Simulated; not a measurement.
**Run report: ZrNH2Cl2F, molecular dynamics (part 1 of 2)**

System: ZrNH2Cl2F.
Method: RHF/def2-SVP.

It belongs to a series of runs on one base structure; here: dynamics from the last frame of an earlier run.

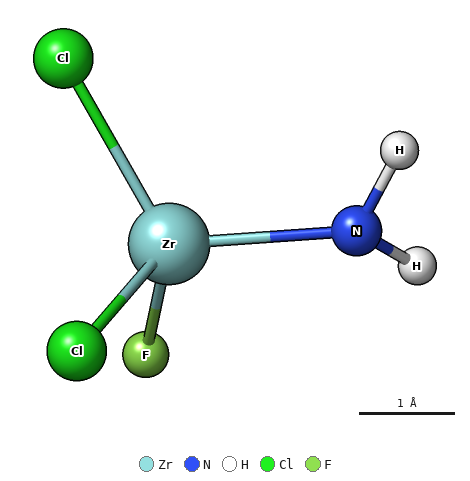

*The structure as given in the input (ball-and-stick view, seen at a tilt). Sticks mark near contacts.*

Bond lengths as drawn: Cl–Zr 2.29 to 2.36 Å, F–Zr 1.93 Å, H–N 1.04 Å and N–Zr 2.00 Å.

Results in brief

| quantity | value |
| --- | --- |
| outcome | finished |
| mean temperature over the second half | 711 K |
| trajectory | 150 steps, 75 fs |
| ensemble | nvt_langevin |
| temperature in the input | 1500.0 K |
| time step | 0.5 fs |
| potential energy (last step) | −30489.0904 eV |
| mean-field energy (last step) | −30489.0904 eV |
| largest force (length of the vector) (last step) | 1.553 eV/Å |
| hardware | 1 thread of Arm Neoverse V1, 24 GiB of memory available, shared host |
| wall time | 7.4 min |
| peak memory | 0.22 GiB |

Notes

So short a trajectory is not equilibrated. The logged temperature at the start can lie below the typed one, since it is counted over all degrees of freedom. The temperature stays far from the 1500 K of the thermostat over the second half: the run isn't equilibrated.

Input
```yaml
crystal:
  periodic: [false, false, false]
  atoms:
    - { symbol: Zr, position_ang: [0.079986, -0.049444, 0.004258] }
    - { symbol: "N", position_ang: [0.135694, 0.021247, 2.005363] }
    - { symbol: H, position_ang: [-0.322826, -0.701611, 2.604092] }
    - { symbol: H, position_ang: [0.993074, 0.307283, 2.513982] }
    - { symbol: Cl, position_ang: [2.118738, 0.120932, -1.017976] }
    - { symbol: Cl, position_ang: [-0.865291, 1.889863, -0.953793] }
    - { symbol: F, position_ang: [-1.195569, -1.456095, -0.356573] }
basis:
  gaussian: { orbitals: def2-SVP }
hamiltonian:
  xc: hf
md:
  timestep: 0.5
  n_steps: 150
  ensemble: nvt_langevin
  temperature: 1500.0
  initial_velocities: maxwell_boltzmann
  seed: 215025
  friction: 0.01
```

Run as:
```bash
dft run input.yaml --threads 1 --pin off --max-ram 2048MiB --backend cpu --events-out ev --progress --plain --runs-dir out
```

Log
```
Engine: dft, aarch64-unknown-linux-gnu
Functional definition: HF
  exchange = exact_x
  correlation = 0
1104 factors; integrals over basis functions are off by at most 2.5e-4 eV
mean field evaluation 1: about -30483.8522 eV, gradient 4.8e1 eV
mean field evaluation 2: about -30483.9503 eV, gradient 4.8e1 eV
mean field evaluation 4: about -30489.0181 eV, gradient 2.6e0 eV
mean field evaluation 8: about -30489.0650 eV, gradient 2.9e-1 eV
mean field -30489.06535269 eV, -1120.4524854805 hartree, gradient 7.2e-5 eV, S^2 0.000000; 0 other end points of the search recorded, 0 dependent functions left out
the calculation of the forces begins
reference -30489.06535269 eV, -1120.4524854805 hartree; 32, 32 occupied and 73, 73 virtual orbitals, 1104 factors
md step     0: t =     0.00 fs  T =  1285.7 K  F+E_penalty+E_count = -30489.06535269 eV  E_kin = 1.163340 eV  (39 SCF iters)
these checks for a lower state are left out or cut short: starts, cluster_reference, orbital_swaps, neighbouring_geometries, increment
1104 factors; integrals over basis functions are off by at most 2.5e-4 eV
mean field evaluation 16: about -30489.0509 eV, gradient 1.0e0 eV
mean field -30489.05308763 eV, -1120.4520347479 hartree, gradient 9.6e-6 eV, S^2 0.000000; 0 other end points of the search recorded, 0 dependent functions left out
the calculation of the forces begins
reference -30489.05308763 eV, -1120.4520347479 hartree; 32, 32 occupied and 73, 73 virtual orbitals, 1104 factors
md step     1: t =     0.50 fs  T =  1295.6 K  F+E_penalty+E_count = -30489.05308763 eV  E_kin = 1.172319 eV  (41 SCF iters)
[... from here on the SCF iterations and repeated set-up lines of each step are left out, up to the last step ...]
md step     2: t =     1.00 fs  T =  1208.1 K  F+E_penalty+E_count = -30489.01859518 eV  E_kin = 1.093092 eV  (41 SCF iters)
md step     3: t =     1.50 fs  T =  1127.2 K  F+E_penalty+E_count = -30488.96853786 eV  E_kin = 1.019927 eV  (41 SCF iters)
md step     4: t =     2.00 fs  T =  1065.3 K  F+E_penalty+E_count = -30488.91947264 eV  E_kin = 0.963862 eV  (41 SCF iters)
md step     5: t =     2.50 fs  T =  1000.5 K  F+E_penalty+E_count = -30488.89537381 eV  E_kin = 0.905278 eV  (41 SCF iters)
md step     6: t =     3.00 fs  T =  1061.0 K  F+E_penalty+E_count = -30488.91701005 eV  E_kin = 0.959999 eV  (41 SCF iters)
md step     7: t =     3.50 fs  T =  1100.3 K  F+E_penalty+E_count = -30488.98112172 eV  E_kin = 0.995577 eV  (41 SCF iters)
md step     8: t =     4.00 fs  T =  1098.5 K  F+E_penalty+E_count = -30489.04441053 eV  E_kin = 0.993981 eV  (41 SCF iters)
md step     9: t =     4.50 fs  T =  1009.6 K  F+E_penalty+E_count = -30489.07015130 eV  E_kin = 0.913496 eV  (40 SCF iters)
md step    10: t =     5.00 fs  T =   929.4 K  F+E_penalty+E_count = -30489.04289792 eV  E_kin = 0.840906 eV  (40 SCF iters)
md step    11: t =     5.50 fs  T =   849.0 K  F+E_penalty+E_count = -30488.97492734 eV  E_kin = 0.768189 eV  (40 SCF iters)
md step    12: t =     6.00 fs  T =   758.0 K  F+E_penalty+E_count = -30488.91010787 eV  E_kin = 0.685870 eV  (40 SCF iters)
md step    13: t =     6.50 fs  T =   719.3 K  F+E_penalty+E_count = -30488.89295658 eV  E_kin = 0.650844 eV  (40 SCF iters)
md step    14: t =     7.00 fs  T =   859.6 K  F+E_penalty+E_count = -30488.93093898 eV  E_kin = 0.777828 eV  (40 SCF iters)
md step    15: t =     7.50 fs  T =   867.7 K  F+E_penalty+E_count = -30488.99420754 eV  E_kin = 0.785122 eV  (40 SCF iters)
md step    16: t =     8.00 fs  T =   961.8 K  F+E_penalty+E_count = -30489.05098573 eV  E_kin = 0.870245 eV  (40 SCF iters)
md step    17: t =     8.50 fs  T =  1040.6 K  F+E_penalty+E_count = -30489.08022631 eV  E_kin = 0.941523 eV  (40 SCF iters)
md step    18: t =     9.00 fs  T =  1009.6 K  F+E_penalty+E_count = -30489.08219343 eV  E_kin = 0.913483 eV  (41 SCF iters)
md step    19: t =     9.50 fs  T =   974.4 K  F+E_penalty+E_count = -30489.06438714 eV  E_kin = 0.881693 eV  (41 SCF iters)
md step    20: t =    10.00 fs  T =   945.4 K  F+E_penalty+E_count = -30489.03179393 eV  E_kin = 0.855372 eV  (41 SCF iters)
md step    21: t =    10.50 fs  T =   975.6 K  F+E_penalty+E_count = -30488.99667046 eV  E_kin = 0.882711 eV  (41 SCF iters)
md step    22: t =    11.00 fs  T =   975.4 K  F+E_penalty+E_count = -30488.97037012 eV  E_kin = 0.882601 eV  (41 SCF iters)
md step    23: t =    11.50 fs  T =   977.5 K  F+E_penalty+E_count = -30488.96756975 eV  E_kin = 0.884507 eV  (41 SCF iters)
md step    24: t =    12.00 fs  T =   939.1 K  F+E_penalty+E_count = -30489.00012261 eV  E_kin = 0.849681 eV  (40 SCF iters)
md step    25: t =    12.50 fs  T =  1116.6 K  F+E_penalty+E_count = -30489.06578408 eV  E_kin = 1.010320 eV  (40 SCF iters)
md step    26: t =    13.00 fs  T =  1106.7 K  F+E_penalty+E_count = -30489.12606583 eV  E_kin = 1.001392 eV  (40 SCF iters)
md step    27: t =    13.50 fs  T =  1097.2 K  F+E_penalty+E_count = -30489.13612120 eV  E_kin = 0.992773 eV  (40 SCF iters)
md step    28: t =    14.00 fs  T =  1032.1 K  F+E_penalty+E_count = -30489.09328424 eV  E_kin = 0.933873 eV  (40 SCF iters)
md step    29: t =    14.50 fs  T =   939.0 K  F+E_penalty+E_count = -30489.03214228 eV  E_kin = 0.849645 eV  (40 SCF iters)
md step    30: t =    15.00 fs  T =   954.4 K  F+E_penalty+E_count = -30488.98679157 eV  E_kin = 0.863529 eV  (40 SCF iters)
md step    31: t =    15.50 fs  T =   942.5 K  F+E_penalty+E_count = -30488.96743750 eV  E_kin = 0.852809 eV  (40 SCF iters)
md step    32: t =    16.00 fs  T =   952.6 K  F+E_penalty+E_count = -30488.97916672 eV  E_kin = 0.861937 eV  (41 SCF iters)
md step    33: t =    16.50 fs  T =  1074.4 K  F+E_penalty+E_count = -30489.01806504 eV  E_kin = 0.972124 eV  (40 SCF iters)
md step    34: t =    17.00 fs  T =  1023.4 K  F+E_penalty+E_count = -30489.05067832 eV  E_kin = 0.925949 eV  (41 SCF iters)
md step    35: t =    17.50 fs  T =   972.0 K  F+E_penalty+E_count = -30489.06878461 eV  E_kin = 0.879521 eV  (41 SCF iters)
md step    36: t =    18.00 fs  T =   909.4 K  F+E_penalty+E_count = -30489.07818203 eV  E_kin = 0.822841 eV  (40 SCF iters)
md step    37: t =    18.50 fs  T =   884.8 K  F+E_penalty+E_count = -30489.08228511 eV  E_kin = 0.800564 eV  (41 SCF iters)
md step    38: t =    19.00 fs  T =   849.4 K  F+E_penalty+E_count = -30489.08691443 eV  E_kin = 0.768539 eV  (40 SCF iters)
md step    39: t =    19.50 fs  T =   897.8 K  F+E_penalty+E_count = -30489.08244905 eV  E_kin = 0.812348 eV  (41 SCF iters)
md step    40: t =    20.00 fs  T =   962.1 K  F+E_penalty+E_count = -30489.06217559 eV  E_kin = 0.870561 eV  (41 SCF iters)
md step    41: t =    20.50 fs  T =   936.0 K  F+E_penalty+E_count = -30489.03451459 eV  E_kin = 0.846910 eV  (41 SCF iters)
md step    42: t =    21.00 fs  T =   857.3 K  F+E_penalty+E_count = -30489.01508848 eV  E_kin = 0.775727 eV  (41 SCF iters)
md step    43: t =    21.50 fs  T =   840.7 K  F+E_penalty+E_count = -30489.02273104 eV  E_kin = 0.760676 eV  (41 SCF iters)
md step    44: t =    22.00 fs  T =   967.4 K  F+E_penalty+E_count = -30489.04540111 eV  E_kin = 0.875318 eV  (41 SCF iters)
md step    45: t =    22.50 fs  T =   977.0 K  F+E_penalty+E_count = -30489.06378854 eV  E_kin = 0.883994 eV  (41 SCF iters)
md step    46: t =    23.00 fs  T =   929.0 K  F+E_penalty+E_count = -30489.06904332 eV  E_kin = 0.840564 eV  (41 SCF iters)
md step    47: t =    23.50 fs  T =   918.8 K  F+E_penalty+E_count = -30489.07004278 eV  E_kin = 0.831393 eV  (41 SCF iters)
md step    48: t =    24.00 fs  T =   948.8 K  F+E_penalty+E_count = -30489.07080820 eV  E_kin = 0.858459 eV  (41 SCF iters)
md step    49: t =    24.50 fs  T =   917.0 K  F+E_penalty+E_count = -30489.07571429 eV  E_kin = 0.829761 eV  (41 SCF iters)
md step    50: t =    25.00 fs  T =   936.9 K  F+E_penalty+E_count = -30489.08050919 eV  E_kin = 0.847707 eV  (41 SCF iters)
md step    51: t =    25.50 fs  T =   994.0 K  F+E_penalty+E_count = -30489.08228308 eV  E_kin = 0.899434 eV  (41 SCF iters)
md step    52: t =    26.00 fs  T =   931.7 K  F+E_penalty+E_count = -30489.08295757 eV  E_kin = 0.842998 eV  (41 SCF iters)
md step    53: t =    26.50 fs  T =   948.8 K  F+E_penalty+E_count = -30489.07620405 eV  E_kin = 0.858494 eV  (41 SCF iters)
md step    54: t =    27.00 fs  T =   913.5 K  F+E_penalty+E_count = -30489.05938474 eV  E_kin = 0.826513 eV  (41 SCF iters)
md step    55: t =    27.50 fs  T =   895.5 K  F+E_penalty+E_count = -30489.03954260 eV  E_kin = 0.810279 eV  (41 SCF iters)
md step    56: t =    28.00 fs  T =   911.4 K  F+E_penalty+E_count = -30489.02282888 eV  E_kin = 0.824619 eV  (41 SCF iters)
md step    57: t =    28.50 fs  T =   868.3 K  F+E_penalty+E_count = -30489.01421784 eV  E_kin = 0.785664 eV  (41 SCF iters)
md step    58: t =    29.00 fs  T =   824.2 K  F+E_penalty+E_count = -30489.01803918 eV  E_kin = 0.745770 eV  (41 SCF iters)
md step    59: t =    29.50 fs  T =   757.0 K  F+E_penalty+E_count = -30489.02884252 eV  E_kin = 0.684975 eV  (41 SCF iters)
md step    60: t =    30.00 fs  T =   738.0 K  F+E_penalty+E_count = -30489.03629211 eV  E_kin = 0.667731 eV  (43 SCF iters)
md step    61: t =    30.50 fs  T =   733.7 K  F+E_penalty+E_count = -30489.03601417 eV  E_kin = 0.663887 eV  (41 SCF iters)
md step    62: t =    31.00 fs  T =   699.2 K  F+E_penalty+E_count = -30489.01612455 eV  E_kin = 0.632694 eV  (41 SCF iters)
md step    63: t =    31.50 fs  T =   708.4 K  F+E_penalty+E_count = -30488.96276090 eV  E_kin = 0.640981 eV  (41 SCF iters)
md step    64: t =    32.00 fs  T =   688.4 K  F+E_penalty+E_count = -30488.89332130 eV  E_kin = 0.622894 eV  (41 SCF iters)
md step    65: t =    32.50 fs  T =   642.7 K  F+E_penalty+E_count = -30488.86001652 eV  E_kin = 0.581525 eV  (41 SCF iters)
md step    66: t =    33.00 fs  T =   704.3 K  F+E_penalty+E_count = -30488.88592897 eV  E_kin = 0.637290 eV  (41 SCF iters)
md step    67: t =    33.50 fs  T =   744.1 K  F+E_penalty+E_count = -30488.95034687 eV  E_kin = 0.673232 eV  (41 SCF iters)
md step    68: t =    34.00 fs  T =   805.7 K  F+E_penalty+E_count = -30489.00702532 eV  E_kin = 0.728997 eV  (41 SCF iters)
md step    69: t =    34.50 fs  T =   799.8 K  F+E_penalty+E_count = -30489.02871819 eV  E_kin = 0.723675 eV  (41 SCF iters)
md step    70: t =    35.00 fs  T =   804.6 K  F+E_penalty+E_count = -30489.00856385 eV  E_kin = 0.728053 eV  (41 SCF iters)
md step    71: t =    35.50 fs  T =   711.8 K  F+E_penalty+E_count = -30488.96039109 eV  E_kin = 0.644075 eV  (41 SCF iters)
md step    72: t =    36.00 fs  T =   652.5 K  F+E_penalty+E_count = -30488.91221174 eV  E_kin = 0.590355 eV  (41 SCF iters)
md step    73: t =    36.50 fs  T =   657.1 K  F+E_penalty+E_count = -30488.87729518 eV  E_kin = 0.594568 eV  (41 SCF iters)
md step    74: t =    37.00 fs  T =   779.5 K  F+E_penalty+E_count = -30488.86193551 eV  E_kin = 0.705322 eV  (41 SCF iters)
md step    75: t =    37.50 fs  T =   729.7 K  F+E_penalty+E_count = -30488.86712939 eV  E_kin = 0.660257 eV  (41 SCF iters)
md step    76: t =    38.00 fs  T =   776.6 K  F+E_penalty+E_count = -30488.88894245 eV  E_kin = 0.702642 eV  (41 SCF iters)
md step    77: t =    38.50 fs  T =   762.6 K  F+E_penalty+E_count = -30488.92237191 eV  E_kin = 0.690038 eV  (41 SCF iters)
md step    78: t =    39.00 fs  T =   786.1 K  F+E_penalty+E_count = -30488.94916582 eV  E_kin = 0.711300 eV  (41 SCF iters)
md step    79: t =    39.50 fs  T =   795.8 K  F+E_penalty+E_count = -30488.94228880 eV  E_kin = 0.720073 eV  (41 SCF iters)
md step    80: t =    40.00 fs  T =   752.5 K  F+E_penalty+E_count = -30488.88834355 eV  E_kin = 0.680885 eV  (41 SCF iters)
md step    81: t =    40.50 fs  T =   632.8 K  F+E_penalty+E_count = -30488.79733356 eV  E_kin = 0.572533 eV  (40 SCF iters)
md step    82: t =    41.00 fs  T =   531.7 K  F+E_penalty+E_count = -30488.71331620 eV  E_kin = 0.481112 eV  (41 SCF iters)
md step    83: t =    41.50 fs  T =   555.9 K  F+E_penalty+E_count = -30488.68176248 eV  E_kin = 0.502991 eV  (41 SCF iters)
md step    84: t =    42.00 fs  T =   588.1 K  F+E_penalty+E_count = -30488.71389776 eV  E_kin = 0.532132 eV  (41 SCF iters)
md step    85: t =    42.50 fs  T =   624.4 K  F+E_penalty+E_count = -30488.78339443 eV  E_kin = 0.564992 eV  (41 SCF iters)
md step    86: t =    43.00 fs  T =   687.1 K  F+E_penalty+E_count = -30488.84291672 eV  E_kin = 0.621684 eV  (41 SCF iters)
md step    87: t =    43.50 fs  T =   676.3 K  F+E_penalty+E_count = -30488.85804337 eV  E_kin = 0.611920 eV  (41 SCF iters)
md step    88: t =    44.00 fs  T =   609.2 K  F+E_penalty+E_count = -30488.83042738 eV  E_kin = 0.551236 eV  (41 SCF iters)
md step    89: t =    44.50 fs  T =   628.8 K  F+E_penalty+E_count = -30488.78186510 eV  E_kin = 0.568919 eV  (41 SCF iters)
md step    90: t =    45.00 fs  T =   538.9 K  F+E_penalty+E_count = -30488.72841573 eV  E_kin = 0.487613 eV  (41 SCF iters)
md step    91: t =    45.50 fs  T =   412.6 K  F+E_penalty+E_count = -30488.68959856 eV  E_kin = 0.373313 eV  (41 SCF iters)
md step    92: t =    46.00 fs  T =   392.8 K  F+E_penalty+E_count = -30488.67982803 eV  E_kin = 0.355386 eV  (42 SCF iters)
md step    93: t =    46.50 fs  T =   332.8 K  F+E_penalty+E_count = -30488.69664195 eV  E_kin = 0.301082 eV  (42 SCF iters)
md step    94: t =    47.00 fs  T =   379.1 K  F+E_penalty+E_count = -30488.73143198 eV  E_kin = 0.343018 eV  (42 SCF iters)
md step    95: t =    47.50 fs  T =   480.6 K  F+E_penalty+E_count = -30488.78062088 eV  E_kin = 0.434845 eV  (41 SCF iters)
md step    96: t =    48.00 fs  T =   523.1 K  F+E_penalty+E_count = -30488.82861905 eV  E_kin = 0.473344 eV  (41 SCF iters)
md step    97: t =    48.50 fs  T =   538.0 K  F+E_penalty+E_count = -30488.84954742 eV  E_kin = 0.486824 eV  (41 SCF iters)
md step    98: t =    49.00 fs  T =   474.1 K  F+E_penalty+E_count = -30488.82292902 eV  E_kin = 0.428984 eV  (41 SCF iters)
md step    99: t =    49.50 fs  T =   411.3 K  F+E_penalty+E_count = -30488.74979565 eV  E_kin = 0.372150 eV  (41 SCF iters)
md step   100: t =    50.00 fs  T =   303.0 K  F+E_penalty+E_count = -30488.68367403 eV  E_kin = 0.274134 eV  (41 SCF iters)
md step   101: t =    50.50 fs  T =   316.5 K  F+E_penalty+E_count = -30488.67940149 eV  E_kin = 0.286391 eV  (43 SCF iters)
md step   102: t =    51.00 fs  T =   432.2 K  F+E_penalty+E_count = -30488.74203354 eV  E_kin = 0.391091 eV  (41 SCF iters)
md step   103: t =    51.50 fs  T =   538.3 K  F+E_penalty+E_count = -30488.82738023 eV  E_kin = 0.487102 eV  (41 SCF iters)
md step   104: t =    52.00 fs  T =   557.5 K  F+E_penalty+E_count = -30488.88759158 eV  E_kin = 0.504392 eV  (41 SCF iters)
md step   105: t =    52.50 fs  T =   612.7 K  F+E_penalty+E_count = -30488.90505131 eV  E_kin = 0.554392 eV  (41 SCF iters)
md step   106: t =    53.00 fs  T =   641.4 K  F+E_penalty+E_count = -30488.88311278 eV  E_kin = 0.580316 eV  (41 SCF iters)
md step   107: t =    53.50 fs  T =   603.6 K  F+E_penalty+E_count = -30488.83551999 eV  E_kin = 0.546105 eV  (41 SCF iters)
md step   108: t =    54.00 fs  T =   579.8 K  F+E_penalty+E_count = -30488.77846392 eV  E_kin = 0.524588 eV  (41 SCF iters)
md step   109: t =    54.50 fs  T =   545.8 K  F+E_penalty+E_count = -30488.72738583 eV  E_kin = 0.493830 eV  (41 SCF iters)
md step   110: t =    55.00 fs  T =   532.4 K  F+E_penalty+E_count = -30488.71151072 eV  E_kin = 0.481740 eV  (41 SCF iters)
md step   111: t =    55.50 fs  T =   494.2 K  F+E_penalty+E_count = -30488.74391380 eV  E_kin = 0.447140 eV  (41 SCF iters)
md step   112: t =    56.00 fs  T =   585.8 K  F+E_penalty+E_count = -30488.81674050 eV  E_kin = 0.530030 eV  (41 SCF iters)
md step   113: t =    56.50 fs  T =   679.7 K  F+E_penalty+E_count = -30488.90438174 eV  E_kin = 0.615046 eV  (41 SCF iters)
md step   114: t =    57.00 fs  T =   828.5 K  F+E_penalty+E_count = -30488.98379001 eV  E_kin = 0.749629 eV  (41 SCF iters)
md step   115: t =    57.50 fs  T =   849.3 K  F+E_penalty+E_count = -30489.02572486 eV  E_kin = 0.768496 eV  (41 SCF iters)
md step   116: t =    58.00 fs  T =   813.1 K  F+E_penalty+E_count = -30489.00733049 eV  E_kin = 0.735743 eV  (41 SCF iters)
md step   117: t =    58.50 fs  T =   702.5 K  F+E_penalty+E_count = -30488.94906331 eV  E_kin = 0.635649 eV  (40 SCF iters)
md step   118: t =    59.00 fs  T =   718.6 K  F+E_penalty+E_count = -30488.88727594 eV  E_kin = 0.650222 eV  (40 SCF iters)
md step   119: t =    59.50 fs  T =   675.2 K  F+E_penalty+E_count = -30488.85569207 eV  E_kin = 0.610922 eV  (41 SCF iters)
md step   120: t =    60.00 fs  T =   729.2 K  F+E_penalty+E_count = -30488.89385647 eV  E_kin = 0.659832 eV  (41 SCF iters)
md step   121: t =    60.50 fs  T =   820.2 K  F+E_penalty+E_count = -30488.98182098 eV  E_kin = 0.742115 eV  (40 SCF iters)
md step   122: t =    61.00 fs  T =   930.6 K  F+E_penalty+E_count = -30489.06755176 eV  E_kin = 0.842030 eV  (41 SCF iters)
md step   123: t =    61.50 fs  T =   958.0 K  F+E_penalty+E_count = -30489.11377852 eV  E_kin = 0.866846 eV  (43 SCF iters)
md step   124: t =    62.00 fs  T =   888.4 K  F+E_penalty+E_count = -30489.10756478 eV  E_kin = 0.803864 eV  (41 SCF iters)
md step   125: t =    62.50 fs  T =   863.8 K  F+E_penalty+E_count = -30489.05847346 eV  E_kin = 0.781616 eV  (41 SCF iters)
md step   126: t =    63.00 fs  T =   783.4 K  F+E_penalty+E_count = -30488.98916100 eV  E_kin = 0.708825 eV  (41 SCF iters)
md step   127: t =    63.50 fs  T =   624.8 K  F+E_penalty+E_count = -30488.93027759 eV  E_kin = 0.565325 eV  (41 SCF iters)
md step   128: t =    64.00 fs  T =   713.0 K  F+E_penalty+E_count = -30488.90709634 eV  E_kin = 0.645175 eV  (41 SCF iters)
md step   129: t =    64.50 fs  T =   781.2 K  F+E_penalty+E_count = -30488.93038104 eV  E_kin = 0.706855 eV  (41 SCF iters)
md step   130: t =    65.00 fs  T =   845.7 K  F+E_penalty+E_count = -30488.99004177 eV  E_kin = 0.765251 eV  (41 SCF iters)
md step   131: t =    65.50 fs  T =   884.3 K  F+E_penalty+E_count = -30489.06278596 eV  E_kin = 0.800125 eV  (41 SCF iters)
md step   132: t =    66.00 fs  T =  1021.0 K  F+E_penalty+E_count = -30489.11960365 eV  E_kin = 0.923840 eV  (41 SCF iters)
md step   133: t =    66.50 fs  T =  1072.3 K  F+E_penalty+E_count = -30489.13612340 eV  E_kin = 0.970242 eV  (41 SCF iters)
md step   134: t =    67.00 fs  T =  1023.6 K  F+E_penalty+E_count = -30489.10138339 eV  E_kin = 0.926166 eV  (41 SCF iters)
md step   135: t =    67.50 fs  T =   860.2 K  F+E_penalty+E_count = -30489.02947765 eV  E_kin = 0.778294 eV  (41 SCF iters)
md step   136: t =    68.00 fs  T =   721.5 K  F+E_penalty+E_count = -30488.95088176 eV  E_kin = 0.652789 eV  (41 SCF iters)
md step   137: t =    68.50 fs  T =   759.2 K  F+E_penalty+E_count = -30488.90390486 eV  E_kin = 0.686911 eV  (41 SCF iters)
md step   138: t =    69.00 fs  T =   790.0 K  F+E_penalty+E_count = -30488.91781650 eV  E_kin = 0.714847 eV  (41 SCF iters)
md step   139: t =    69.50 fs  T =   851.2 K  F+E_penalty+E_count = -30488.98998292 eV  E_kin = 0.770212 eV  (41 SCF iters)
md step   140: t =    70.00 fs  T =  1056.0 K  F+E_penalty+E_count = -30489.07596135 eV  E_kin = 0.955507 eV  (41 SCF iters)
md step   141: t =    70.50 fs  T =  1134.2 K  F+E_penalty+E_count = -30489.11593723 eV  E_kin = 1.026236 eV  (41 SCF iters)
md step   142: t =    71.00 fs  T =  1122.2 K  F+E_penalty+E_count = -30489.07396666 eV  E_kin = 1.015357 eV  (41 SCF iters)
md step   143: t =    71.50 fs  T =   948.6 K  F+E_penalty+E_count = -30488.96839541 eV  E_kin = 0.858272 eV  (41 SCF iters)
md step   144: t =    72.00 fs  T =   784.7 K  F+E_penalty+E_count = -30488.86091914 eV  E_kin = 0.710001 eV  (41 SCF iters)
md step   145: t =    72.50 fs  T =   821.2 K  F+E_penalty+E_count = -30488.81369455 eV  E_kin = 0.743047 eV  (42 SCF iters)
md step   146: t =    73.00 fs  T =   791.0 K  F+E_penalty+E_count = -30488.85139791 eV  E_kin = 0.715751 eV  (42 SCF iters)
```
